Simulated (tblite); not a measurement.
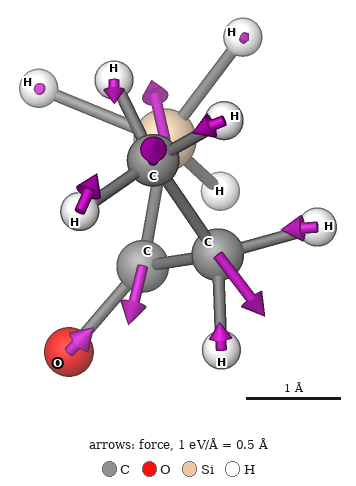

Starting geometry of C$_{3}$H$_{8}$OSi with the computed forces as purple arrows. A ball-and-stick model, seen from a free direction.

Method: GFN2-xTB geometry optimisation, gas phase (tblite 0.8.0). 

**Is this structure relaxed? If not, where do the atoms go?**

It isn't relaxed: the largest force vector, on the Si atom, is 1.75 eV/Å. The final displacements have little in common with the starting forces (cosine between the two patterns 0.14). The atom that moves furthest after the best rigid fit is the O atom (0.77 Å). By element the largest moves are O 0.77 Å, H 0.70 Å, C 0.28 Å, Si 0.13 Å. Among the contacts that change: C–Si 1.851 → 1.926 Å, C–H 1.115 → 1.088 Å, C–C 1.501 → 1.525 Å, C–O 1.222 → 1.211 Å. Bond angles that change, for instance: C–C–H 112.5° → 106.9°, C–Si–H 112.7° → 108.4°, C–C–C 107.6° → 111.8°. Among other motions, groups turn about C–Si by about 40°, C–C by about 25°, C–C by about 25°. After 128 geometry steps the energy has fallen by 0.257 eV. The run took 0.42 s on 1 thread of Arm Neoverse V2, with other jobs on the host.
